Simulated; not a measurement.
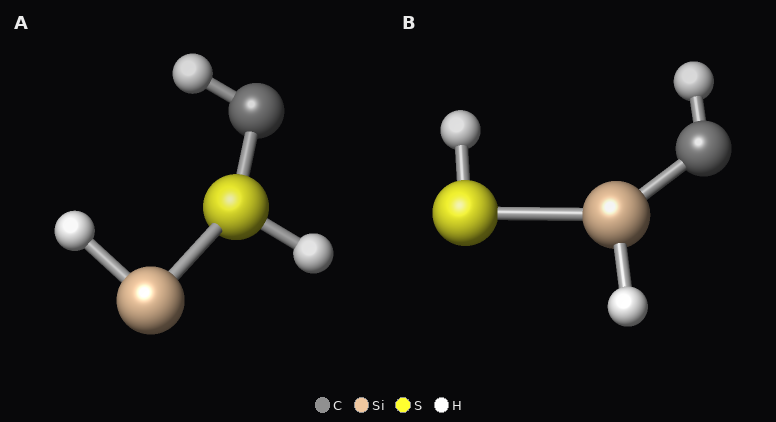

2 stationary structures of one formula. Charge −1, singlet. Geometries: PBE0-D4/def2-TZVPD. Electronic energies: RHF-CCSD(T) (frozen core)/def2-TZVPPD, without zero-point energy. No frequency run is at hand to confirm each as a minimum.

**Rank them by energy, lowest first.**

B is lowest (Cs); A lies 2.562 eV above it (Cs).

Give E(B) − E(A) in eV at these levels too: B3LYP-D4/def2-TZVPPD; PBE0-D4/def2-TZVPD; r2SCAN-D4/def2-TZVPPD; ωB97M-V/def2-TZVPPD; RHF-CCSD(T) (frozen core)/def2-TZVPPD; PBE-D4/def2-TZVPPD; PBE0-D4/def2-TZVPPD.

```
                                level  E(B) − E(A) (eV)
                 B3LYP-D4/def2-TZVPPD            −2.501
                   PBE0-D4/def2-TZVPD            −2.435
                r2SCAN-D4/def2-TZVPPD            −2.367
                  ωB97M-V/def2-TZVPPD            −2.812
RHF-CCSD(T) (frozen core)/def2-TZVPPD            −2.562
                   PBE-D4/def2-TZVPPD            −2.198
                  PBE0-D4/def2-TZVPPD            −2.438
```

Timing: 14 timed runs behind this (inputs of 6 atoms) needed 2 to 40 s of wall time each (median 4.5 s), on 2 threads of Arm Neoverse V1. The hosts were shared with other jobs. The program was a development build.
